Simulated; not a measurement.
## Molecular dynamics of GeNH4Cl2 (part 1 of 5)

- system: GeNH4Cl2, multiplicity 2
- method: UKS PBE0-D4/def2-SVP

It belongs to a series of runs on one base structure; here: dynamics from the highest image of the converged band. Figures and captions count atoms from 1; the log counts them from 0 in places.

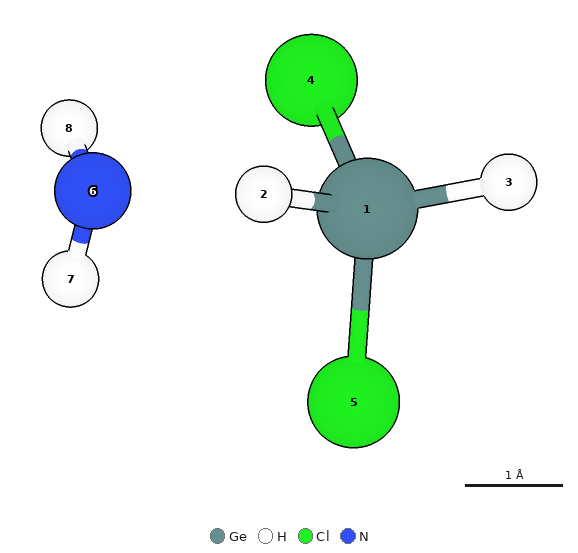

**Figure 1.** The input geometry (ball-and-stick view, seen at a tilt; atoms are numbered from 1 in the order of the input). Sticks mark near contacts.

### Summary

```tsv
quantity	value
outcome	finished
mean temperature over the second half	941 K
trajectory	200 steps, 100 fs
ensemble	nve
temperature in the input	300.0 K
time step	0.5 fs
potential energy (last step)	−83085.7717 eV
mean-field energy (last step)	−83085.6031 eV
⟨S²⟩ (last step)	0.754
largest force (length of the vector) (last step)	11.512 eV/Å
hardware	4 threads of Arm Neoverse V1, 24 GiB of memory available, shared host
wall time	8.7 min (CPU time 33 min)
peak memory	0.35 GiB
```

### Remarks

So short a trajectory is not equilibrated.

### Input
```yaml
crystal:
  periodic: [false, false, false]
  atoms:
    - { symbol: Ge, position_ang: [0.20737, -0.049524, 0.124996] }
    - { symbol: H, position_ang: [0.711597, -0.210978, 1.596766] }
    - { symbol: H, position_ang: [1.217321, -0.112136, -1.02688] }
    - { symbol: Cl, position_ang: [-0.792943, 1.862881, 0.026434] }
    - { symbol: Cl, position_ang: [-1.281752, -1.573637, -0.214343] }
    - { symbol: "N", position_ang: [0.190103, -0.064273, 3.316641] }
    - { symbol: H, position_ang: [-0.614456, -0.711503, 3.281335] }
    - { symbol: H, position_ang: [-0.266841, 0.859171, 3.24025] }
magnetization:
  spin_polarized: true
  initial_magnetization: 1
basis:
  gaussian: { orbitals: def2-SVP }
hamiltonian:
  xc: pbe0
  dispersion: d4
md:
  timestep: 0.5
  n_steps: 200
  ensemble: nve
  temperature: 300.0
  initial_velocities: maxwell_boltzmann
  seed: 6728
```

Launch command:
```bash
dft run input.yaml --threads 4 --pin off --max-ram 5120MiB --backend cpu --events-out ev --progress --plain --runs-dir out
```

### Log
```
Engine: dft, aarch64-unknown-linux-gnu
Functional definition: PBE0
  parameter a = 0.25
  parameter kappa = 0.804
  parameter beta = 0.06672455060314922
  exchange = (1 - a)*pbe_x(kappa = kappa, mu = beta*pi^2/3) + a*exact_x
  correlation = pbe_c(beta = beta)
1061 factors; integrals over basis functions are off by at most 3.0e-4 eV
mean field evaluation 1: about -83078.0599 eV, gradient 3.7e1 eV
mean field evaluation 2: about -83005.7501 eV, gradient 9.2e1 eV
mean field evaluation 4: about -83085.2656 eV, gradient 5.1e0 eV
mean field evaluation 8: about -83085.4668 eV, gradient 3.6e-1 eV
mean field evaluation 16: about -83085.4690 eV, gradient 1.3e-3 eV
mean field -83085.46897221 eV, -3053.3346673750 hartree, gradient 4.0e-5 eV, S^2 0.754812; 0 other end points of the search recorded, 0 dependent functions left out
the calculation of the forces begins
reference -83085.46899736 eV, -3053.3346682992 hartree; 39, 38 occupied and 63, 64 virtual orbitals, 1061 factors
md step     0: t =     0.00 fs  T =   300.0 K  F+E_penalty+E_count = -83085.62497156 eV  E_kin = 0.232668 eV  conserved = -83085.39230356 eV  (34 SCF iters)
these checks for a lower state are left out or cut short: starts, cluster_reference, orbital_swaps, neighbouring_geometries, increment
1061 factors; integrals over basis functions are off by at most 3.0e-4 eV
mean field -83085.46720951 eV, -3053.3346025970 hartree, gradient 1.2e-5 eV, S^2 0.754971; 0 other end points of the search recorded, 0 dependent functions left out
the calculation of the forces begins
reference -83085.46723464 eV, -3053.3346035205 hartree; 39, 38 occupied and 63, 64 virtual orbitals, 1061 factors
md step     1: t =     0.50 fs  T =   297.9 K  F+E_penalty+E_count = -83085.62329457 eV  E_kin = 0.231005 eV  conserved = -83085.39228972 eV  (31 SCF iters)
[... from here on the SCF iterations and repeated set-up lines of each step are left out, up to the last step ...]
md step     2: t =     1.00 fs  T =   291.6 K  F+E_penalty+E_count = -83085.61844004 eV  E_kin = 0.226181 eV  conserved = -83085.39225922 eV  (31 SCF iters)
md step     3: t =     1.50 fs  T =   281.9 K  F+E_penalty+E_count = -83085.61087687 eV  E_kin = 0.218661 eV  conserved = -83085.39221587 eV  (31 SCF iters)
md step     4: t =     2.00 fs  T =   269.6 K  F+E_penalty+E_count = -83085.60127993 eV  E_kin = 0.209115 eV  conserved = -83085.39216468 eV  (30 SCF iters)
md step     5: t =     2.50 fs  T =   255.7 K  F+E_penalty+E_count = -83085.59045240 eV  E_kin = 0.198340 eV  conserved = -83085.39211219 eV  (31 SCF iters)
md step     6: t =     3.00 fs  T =   241.3 K  F+E_penalty+E_count = -83085.57923684 eV  E_kin = 0.187176 eV  conserved = -83085.39206096 eV  (32 SCF iters)
md step     7: t =     3.50 fs  T =   227.5 K  F+E_penalty+E_count = -83085.56844312 eV  E_kin = 0.176427 eV  conserved = -83085.39201637 eV  (31 SCF iters)
md step     8: t =     4.00 fs  T =   215.1 K  F+E_penalty+E_count = -83085.55877774 eV  E_kin = 0.166797 eV  conserved = -83085.39198124 eV  (31 SCF iters)
md step     9: t =     4.50 fs  T =   204.8 K  F+E_penalty+E_count = -83085.55079855 eV  E_kin = 0.158841 eV  conserved = -83085.39195710 eV  (31 SCF iters)
md step    10: t =     5.00 fs  T =   197.2 K  F+E_penalty+E_count = -83085.54488808 eV  E_kin = 0.152943 eV  conserved = -83085.39194508 eV  (30 SCF iters)
md step    11: t =     5.50 fs  T =   192.5 K  F+E_penalty+E_count = -83085.54124089 eV  E_kin = 0.149296 eV  conserved = -83085.39194451 eV  (31 SCF iters)
md step    12: t =     6.00 fs  T =   190.7 K  F+E_penalty+E_count = -83085.53986599 eV  E_kin = 0.147911 eV  conserved = -83085.39195517 eV  (31 SCF iters)
md step    13: t =     6.50 fs  T =   191.6 K  F+E_penalty+E_count = -83085.54059296 eV  E_kin = 0.148617 eV  conserved = -83085.39197628 eV  (31 SCF iters)
md step    14: t =     7.00 fs  T =   194.8 K  F+E_penalty+E_count = -83085.54308380 eV  E_kin = 0.151078 eV  conserved = -83085.39200617 eV  (31 SCF iters)
md step    15: t =     7.50 fs  T =   199.6 K  F+E_penalty+E_count = -83085.54685362 eV  E_kin = 0.154810 eV  conserved = -83085.39204411 eV  (31 SCF iters)
md step    16: t =     8.00 fs  T =   205.3 K  F+E_penalty+E_count = -83085.55129659 eV  E_kin = 0.159210 eV  conserved = -83085.39208673 eV  (29 SCF iters)
md step    17: t =     8.50 fs  T =   210.9 K  F+E_penalty+E_count = -83085.55573345 eV  E_kin = 0.163603 eV  conserved = -83085.39213022 eV  (31 SCF iters)
md step    18: t =     9.00 fs  T =   215.7 K  F+E_penalty+E_count = -83085.55947305 eV  E_kin = 0.167303 eV  conserved = -83085.39216976 eV  (31 SCF iters)
md step    19: t =     9.50 fs  T =   218.8 K  F+E_penalty+E_count = -83085.56188672 eV  E_kin = 0.169688 eV  conserved = -83085.39219915 eV  (31 SCF iters)
md step    20: t =    10.00 fs  T =   219.5 K  F+E_penalty+E_count = -83085.56249095 eV  E_kin = 0.170274 eV  conserved = -83085.39221683 eV  (31 SCF iters)
md step    21: t =    10.50 fs  T =   217.6 K  F+E_penalty+E_count = -83085.56100453 eV  E_kin = 0.168785 eV  conserved = -83085.39221918 eV  (36 SCF iters)
md step    22: t =    11.00 fs  T =   213.0 K  F+E_penalty+E_count = -83085.55739123 eV  E_kin = 0.165185 eV  conserved = -83085.39220583 eV  (31 SCF iters)
md step    23: t =    11.50 fs  T =   205.9 K  F+E_penalty+E_count = -83085.55186196 eV  E_kin = 0.159683 eV  conserved = -83085.39217890 eV  (30 SCF iters)
md step    24: t =    12.00 fs  T =   196.9 K  F+E_penalty+E_count = -83085.54484220 eV  E_kin = 0.152700 eV  conserved = -83085.39214212 eV  (31 SCF iters)
md step    25: t =    12.50 fs  T =   186.7 K  F+E_penalty+E_count = -83085.53691256 eV  E_kin = 0.144812 eV  conserved = -83085.39210019 eV  (31 SCF iters)
md step    26: t =    13.00 fs  T =   176.2 K  F+E_penalty+E_count = -83085.52873512 eV  E_kin = 0.136677 eV  conserved = -83085.39205772 eV  (31 SCF iters)
md step    27: t =    13.50 fs  T =   166.3 K  F+E_penalty+E_count = -83085.52098092 eV  E_kin = 0.128962 eV  conserved = -83085.39201845 eV  (32 SCF iters)
md step    28: t =    14.00 fs  T =   157.7 K  F+E_penalty+E_count = -83085.51427105 eV  E_kin = 0.122286 eV  conserved = -83085.39198490 eV  (32 SCF iters)
md step    29: t =    14.50 fs  T =   151.1 K  F+E_penalty+E_count = -83085.50913839 eV  E_kin = 0.117180 eV  conserved = -83085.39195800 eV  (32 SCF iters)
md step    30: t =    15.00 fs  T =   147.1 K  F+E_penalty+E_count = -83085.50601150 eV  E_kin = 0.114074 eV  conserved = -83085.39193773 eV  (32 SCF iters)
md step    31: t =    15.50 fs  T =   146.1 K  F+E_penalty+E_count = -83085.50521380 eV  E_kin = 0.113290 eV  conserved = -83085.39192371 eV  (32 SCF iters)
md step    32: t =    16.00 fs  T =   148.3 K  F+E_penalty+E_count = -83085.50696849 eV  E_kin = 0.115053 eV  conserved = -83085.39191551 eV  (31 SCF iters)
md step    33: t =    16.50 fs  T =   154.1 K  F+E_penalty+E_count = -83085.51140063 eV  E_kin = 0.119487 eV  conserved = -83085.39191385 eV  (32 SCF iters)
md step    34: t =    17.00 fs  T =   163.2 K  F+E_penalty+E_count = -83085.51852882 eV  E_kin = 0.126610 eV  conserved = -83085.39191913 eV  (31 SCF iters)
md step    35: t =    17.50 fs  T =   175.8 K  F+E_penalty+E_count = -83085.52825440 eV  E_kin = 0.136323 eV  conserved = -83085.39193160 eV  (31 SCF iters)
md step    36: t =    18.00 fs  T =   191.4 K  F+E_penalty+E_count = -83085.54035700 eV  E_kin = 0.148407 eV  conserved = -83085.39194991 eV  (32 SCF iters)
md step    37: t =    18.50 fs  T =   209.6 K  F+E_penalty+E_count = -83085.55451524 eV  E_kin = 0.162543 eV  conserved = -83085.39197200 eV  (31 SCF iters)
md step    38: t =    19.00 fs  T =   230.0 K  F+E_penalty+E_count = -83085.57035653 eV  E_kin = 0.178367 eV  conserved = -83085.39198917 eV  (31 SCF iters)
md step    39: t =    19.50 fs  T =   252.2 K  F+E_penalty+E_count = -83085.58755922 eV  E_kin = 0.195565 eV  conserved = -83085.39199468 eV  (31 SCF iters)
md step    40: t =    20.00 fs  T =   275.9 K  F+E_penalty+E_count = -83085.60597342 eV  E_kin = 0.213994 eV  conserved = -83085.39197933 eV  (32 SCF iters)
md step    41: t =    20.50 fs  T =   301.5 K  F+E_penalty+E_count = -83085.62576833 eV  E_kin = 0.233836 eV  conserved = -83085.39193246 eV  (36 SCF iters)
md step    42: t =    21.00 fs  T =   329.8 K  F+E_penalty+E_count = -83085.64759285 eV  E_kin = 0.255750 eV  conserved = -83085.39184328 eV  (36 SCF iters)
md step    43: t =    21.50 fs  T =   362.4 K  F+E_penalty+E_count = -83085.67274796 eV  E_kin = 0.281048 eV  conserved = -83085.39169947 eV  (35 SCF iters)
md step    44: t =    22.00 fs  T =   402.2 K  F+E_penalty+E_count = -83085.70338552 eV  E_kin = 0.311898 eV  conserved = -83085.39148712 eV  (35 SCF iters)
md step    45: t =    22.50 fs  T =   453.3 K  F+E_penalty+E_count = -83085.74273742 eV  E_kin = 0.351543 eV  conserved = -83085.39119443 eV  (36 SCF iters)
md step    46: t =    23.00 fs  T =   521.6 K  F+E_penalty+E_count = -83085.79533667 eV  E_kin = 0.404518 eV  conserved = -83085.39081828 eV  (34 SCF iters, 3 dispersion substeps)
md step    47: t =    23.50 fs  T =   614.6 K  F+E_penalty+E_count = -83085.86706071 eV  E_kin = 0.476652 eV  conserved = -83085.39040887 eV  (35 SCF iters, 3 dispersion substeps)
md step    48: t =    24.00 fs  T =   740.5 K  F+E_penalty+E_count = -83085.96447780 eV  E_kin = 0.574334 eV  conserved = -83085.39014404 eV  (34 SCF iters, 3 dispersion substeps)
md step    49: t =    24.50 fs  T =   905.1 K  F+E_penalty+E_count = -83086.09237674 eV  E_kin = 0.701925 eV  conserved = -83085.39045181 eV  (34 SCF iters, 3 dispersion substeps)
md step    50: t =    25.00 fs  T =  1103.6 K  F+E_penalty+E_count = -83086.24803955 eV  E_kin = 0.855913 eV  conserved = -83085.39212660 eV  (34 SCF iters, 3 dispersion substeps)
md step    51: t =    25.50 fs  T =  1307.7 K  F+E_penalty+E_count = -83086.41043861 eV  E_kin = 1.014197 eV  conserved = -83085.39624156 eV  (34 SCF iters, 3 dispersion substeps)
md step    52: t =    26.00 fs  T =  1447.8 K  F+E_penalty+E_count = -83086.52619681 eV  E_kin = 1.122833 eV  conserved = -83085.40336357 eV  (34 SCF iters, 3 dispersion substeps)
md step    53: t =    26.50 fs  T =  1412.3 K  F+E_penalty+E_count = -83086.50634348 eV  E_kin = 1.095323 eV  conserved = -83085.41102033 eV  (33 SCF iters, 3 dispersion substeps)
md step    54: t =    27.00 fs  T =  1111.7 K  F+E_penalty+E_count = -83086.27217982 eV  E_kin = 0.862222 eV  conserved = -83085.40995776 eV  (32 SCF iters, 3 dispersion substeps)
md step    55: t =    27.50 fs  T =   643.2 K  F+E_penalty+E_count = -83085.88973738 eV  E_kin = 0.498824 eV  conserved = -83085.39091289 eV  (33 SCF iters, 3 dispersion substeps)
md step    56: t =    28.00 fs  T =   373.8 K  F+E_penalty+E_count = -83085.66252456 eV  E_kin = 0.289941 eV  conserved = -83085.37258394 eV  (32 SCF iters, 3 dispersion substeps)
md step    57: t =    28.50 fs  T =   592.3 K  F+E_penalty+E_count = -83085.84451876 eV  E_kin = 0.459353 eV  conserved = -83085.38516565 eV  (33 SCF iters, 3 dispersion substeps)
md step    58: t =    29.00 fs  T =  1102.3 K  F+E_penalty+E_count = -83086.26272541 eV  E_kin = 0.854862 eV  conserved = -83085.40786353 eV  (34 SCF iters, 3 dispersion substeps)
md step    59: t =    29.50 fs  T =  1496.7 K  F+E_penalty+E_count = -83086.57420919 eV  E_kin = 1.160793 eV  conserved = -83085.41341602 eV  (32 SCF iters, 3 dispersion substeps)
md step    60: t =    30.00 fs  T =  1602.6 K  F+E_penalty+E_count = -83086.64985641 eV  E_kin = 1.242921 eV  conserved = -83085.40693588 eV  (34 SCF iters, 3 dispersion substeps)
md step    61: t =    30.50 fs  T =  1481.5 K  F+E_penalty+E_count = -83086.54827761 eV  E_kin = 1.148955 eV  conserved = -83085.39932214 eV  (34 SCF iters, 3 dispersion substeps)
md step    62: t =    31.00 fs  T =  1252.3 K  F+E_penalty+E_count = -83086.36564843 eV  E_kin = 0.971210 eV  conserved = -83085.39443869 eV  (34 SCF iters, 3 dispersion substeps)
md step    63: t =    31.50 fs  T =  1001.6 K  F+E_penalty+E_count = -83086.16886648 eV  E_kin = 0.776784 eV  conserved = -83085.39208295 eV  (34 SCF iters, 3 dispersion substeps)
md step    64: t =    32.00 fs  T =   774.0 K  F+E_penalty+E_count = -83085.99144637 eV  E_kin = 0.600262 eV  conserved = -83085.39118482 eV  (36 SCF iters, 3 dispersion substeps)
md step    65: t =    32.50 fs  T =   587.5 K  F+E_penalty+E_count = -83085.84652816 eV  E_kin = 0.455631 eV  conserved = -83085.39089760 eV  (34 SCF iters, 3 dispersion substeps)
md step    66: t =    33.00 fs  T =   448.3 K  F+E_penalty+E_count = -83085.73842866 eV  E_kin = 0.347675 eV  conserved = -83085.39075322 eV  (36 SCF iters, 3 dispersion substeps)
md step    67: t =    33.50 fs  T =   359.5 K  F+E_penalty+E_count = -83085.66934043 eV  E_kin = 0.278784 eV  conserved = -83085.39055612 eV  (36 SCF iters, 3 dispersion substeps)
md step    68: t =    34.00 fs  T =   324.9 K  F+E_penalty+E_count = -83085.64228115 eV  E_kin = 0.252013 eV  conserved = -83085.39026777 eV  (31 SCF iters, 3 dispersion substeps)
md step    69: t =    34.50 fs  T =   350.5 K  F+E_penalty+E_count = -83085.66177019 eV  E_kin = 0.271831 eV  conserved = -83085.38993907 eV  (31 SCF iters, 3 dispersion substeps)
md step    70: t =    35.00 fs  T =   442.8 K  F+E_penalty+E_count = -83085.73309164 eV  E_kin = 0.343390 eV  conserved = -83085.38970213 eV  (31 SCF iters, 3 dispersion substeps)
md step    71: t =    35.50 fs  T =   606.6 K  F+E_penalty+E_count = -83085.86023562 eV  E_kin = 0.470416 eV  conserved = -83085.38981922 eV  (31 SCF iters, 3 dispersion substeps)
md step    72: t =    36.00 fs  T =   839.5 K  F+E_penalty+E_count = -83086.04184363 eV  E_kin = 0.651075 eV  conserved = -83085.39076872 eV  (30 SCF iters, 3 dispersion substeps)
md step    73: t =    36.50 fs  T =  1122.9 K  F+E_penalty+E_count = -83086.26422206 eV  E_kin = 0.870878 eV  conserved = -83085.39334413 eV  (36 SCF iters, 3 dispersion substeps)
md step    74: t =    37.00 fs  T =  1407.8 K  F+E_penalty+E_count = -83086.49045183 eV  E_kin = 1.091819 eV  conserved = -83085.39863332 eV  (35 SCF iters, 3 dispersion substeps)
md step    75: t =    37.50 fs  T =  1598.5 K  F+E_penalty+E_count = -83086.64699599 eV  E_kin = 1.239754 eV  conserved = -83085.40724208 eV  (34 SCF iters, 3 dispersion substeps)
md step    76: t =    38.00 fs  T =  1555.4 K  F+E_penalty+E_count = -83086.62240112 eV  E_kin = 1.206281 eV  conserved = -83085.41612019 eV  (34 SCF iters, 3 dispersion substeps)
md step    77: t =    38.50 fs  T =  1177.0 K  F+E_penalty+E_count = -83086.32627144 eV  E_kin = 0.912835 eV  conserved = -83085.41343613 eV  (33 SCF iters, 3 dispersion substeps)
md step    78: t =    39.00 fs  T =   610.3 K  F+E_penalty+E_count = -83085.86145260 eV  E_kin = 0.473345 eV  conserved = -83085.38810788 eV  (33 SCF iters, 3 dispersion substeps)
md step    79: t =    39.50 fs  T =   331.7 K  F+E_penalty+E_count = -83085.62524882 eV  E_kin = 0.257281 eV  conserved = -83085.36796830 eV  (33 SCF iters, 3 dispersion substeps)
md step    80: t =    40.00 fs  T =   652.0 K  F+E_penalty+E_count = -83085.89372325 eV  E_kin = 0.505633 eV  conserved = -83085.38809037 eV  (33 SCF iters, 3 dispersion substeps)
md step    81: t =    40.50 fs  T =  1259.5 K  F+E_penalty+E_count = -83086.39066912 eV  E_kin = 0.976791 eV  conserved = -83085.41387796 eV  (33 SCF iters, 3 dispersion substeps)
md step    82: t =    41.00 fs  T =  1671.9 K  F+E_penalty+E_count = -83086.71362213 eV  E_kin = 1.296658 eV  conserved = -83085.41696454 eV  (34 SCF iters, 3 dispersion substeps)
md step    83: t =    41.50 fs  T =  1736.4 K  F+E_penalty+E_count = -83086.75502356 eV  E_kin = 1.346679 eV  conserved = -83085.40834458 eV  (35 SCF iters, 3 dispersion substeps)
md step    84: t =    42.00 fs  T =  1550.8 K  F+E_penalty+E_count = -83086.60269542 eV  E_kin = 1.202775 eV  conserved = -83085.39992086 eV  (35 SCF iters, 3 dispersion substeps)
md step    85: t =    42.50 fs  T =  1253.7 K  F+E_penalty+E_count = -83086.36700828 eV  E_kin = 0.972357 eV  conserved = -83085.39465080 eV  (35 SCF iters, 3 dispersion substeps)
md step    86: t =    43.00 fs  T =   942.8 K  F+E_penalty+E_count = -83086.12299507 eV  E_kin = 0.731164 eV  conserved = -83085.39183107 eV  (33 SCF iters, 3 dispersion substeps)
md step    87: t =    43.50 fs  T =   673.7 K  F+E_penalty+E_count = -83085.91284124 eV  E_kin = 0.522459 eV  conserved = -83085.39038201 eV  (36 SCF iters, 3 dispersion substeps)
md step    88: t =    44.00 fs  T =   476.3 K  F+E_penalty+E_count = -83085.75901390 eV  E_kin = 0.369406 eV  conserved = -83085.38960749 eV  (37 SCF iters, 3 dispersion substeps)
md step    89: t =    44.50 fs  T =   366.9 K  F+E_penalty+E_count = -83085.67369327 eV  E_kin = 0.284531 eV  conserved = -83085.38916207 eV  (35 SCF iters, 3 dispersion substeps)
md step    90: t =    45.00 fs  T =   354.5 K  F+E_penalty+E_count = -83085.66389390 eV  E_kin = 0.274955 eV  conserved = -83085.38893903 eV  (32 SCF iters, 3 dispersion substeps)
md step    91: t =    45.50 fs  T =   443.8 K  F+E_penalty+E_count = -83085.73320013 eV  E_kin = 0.344189 eV  conserved = -83085.38901143 eV  (32 SCF iters, 3 dispersion substeps)
md step    92: t =    46.00 fs  T =   633.0 K  F+E_penalty+E_count = -83085.88057964 eV  E_kin = 0.490945 eV  conserved = -83085.38963449 eV  (33 SCF iters, 3 dispersion substeps)
md step    93: t =    46.50 fs  T =   909.0 K  F+E_penalty+E_count = -83086.09630580 eV  E_kin = 0.705003 eV  conserved = -83085.39130306 eV  (33 SCF iters, 3 dispersion substeps)
md step    94: t =    47.00 fs  T =  1237.6 K  F+E_penalty+E_count = -83086.35468554 eV  E_kin = 0.959835 eV  conserved = -83085.39485088 eV  (34 SCF iters, 3 dispersion substeps)
md step    95: t =    47.50 fs  T =  1549.3 K  F+E_penalty+E_count = -83086.60293069 eV  E_kin = 1.201541 eV  conserved = -83085.40138994 eV  (34 SCF iters, 3 dispersion substeps)
md step    96: t =    48.00 fs  T =  1724.5 K  F+E_penalty+E_count = -83086.74860809 eV  E_kin = 1.337460 eV  conserved = -83085.41114800 eV  (34 SCF iters, 3 dispersion substeps)
md step    97: t =    48.50 fs  T =  1608.3 K  F+E_penalty+E_count = -83086.66657939 eV  E_kin = 1.247317 eV  conserved = -83085.41926255 eV  (33 SCF iters, 3 dispersion substeps)
md step    98: t =    49.00 fs  T =  1128.3 K  F+E_penalty+E_count = -83086.28622488 eV  E_kin = 0.875087 eV  conserved = -83085.41113768 eV  (33 SCF iters, 3 dispersion substeps)
md step    99: t =    49.50 fs  T =   530.5 K  F+E_penalty+E_count = -83085.79227148 eV  E_kin = 0.411457 eV  conserved = -83085.38081495 eV  (33 SCF iters, 3 dispersion substeps)
md step   100: t =    50.00 fs  T =   348.3 K  F+E_penalty+E_count = -83085.63871677 eV  E_kin = 0.270094 eV  conserved = -83085.36862297 eV  (33 SCF iters, 3 dispersion substeps)
md step   101: t =    50.50 fs  T =   768.1 K  F+E_penalty+E_count = -83085.99163907 eV  E_kin = 0.595716 eV  conserved = -83085.39592272 eV  (34 SCF iters, 3 dispersion substeps)
md step   102: t =    51.00 fs  T =  1357.7 K  F+E_penalty+E_count = -83086.46985630 eV  E_kin = 1.052981 eV  conserved = -83085.41687528 eV  (33 SCF iters, 3 dispersion substeps)
md step   103: t =    51.50 fs  T =  1683.9 K  F+E_penalty+E_count = -83086.72120392 eV  E_kin = 1.305999 eV  conserved = -83085.41520534 eV  (33 SCF iters, 3 dispersion substeps)
```
